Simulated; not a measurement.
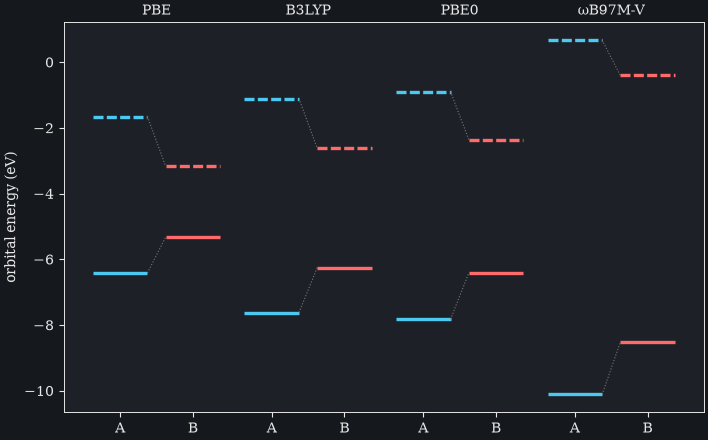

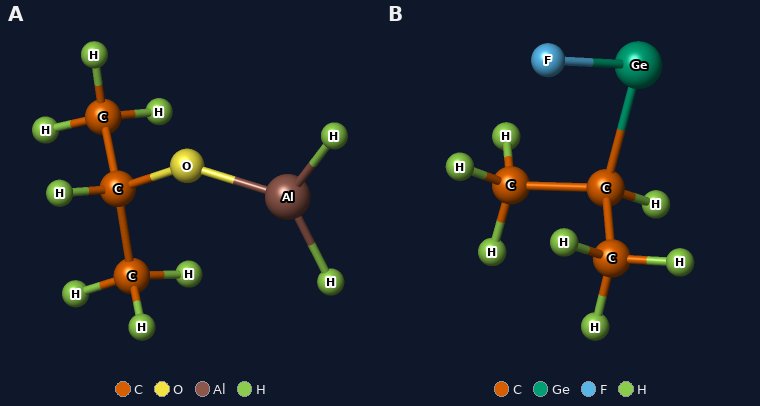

One change: A, C₃H₉AlO (SMILES CC(C)[O][AlH2]), becomes B, C₃H₇FGe (SMILES C[CH](C)[Ge][F]). AlH₂O (bound through O) on C is replaced by GeF (bound through Ge). HOMO (solid) and LUMO (dashed) computed in def2-TZVPP at PBE0-D4/def2-TZVP geometries, both minima by their frequencies, gas phase. Empty levels above zero depend strongly on the basis.

What does the change do to HOMO and LUMO?

Answer. PBE: the HOMO rises by 1.09 eV, the LUMO falls by 1.51 eV, and the separation goes from 4.76 to 2.16 eV. B3LYP: the HOMO rises by 1.37 eV, the LUMO falls by 1.51 eV, and the separation goes from 6.51 to 3.64 eV. PBE0: the HOMO rises by 1.40 eV, the LUMO falls by 1.46 eV, and the separation goes from 6.93 to 4.06 eV. ωB97M-V: the HOMO rises by 1.59 eV, the LUMO falls by 1.08 eV, and the separation goes from 10.79 to 8.12 eV.

Do the functionals agree on the effect?

Answer. They agree on the direction for both levels; the HOMO shift lies between 1.09 and 1.59 eV and the LUMO shift between −1.51 and −1.08 eV, while the separations themselves differ by up to 6.0 eV between functionals.

Note: one conformer of each flexible molecule.
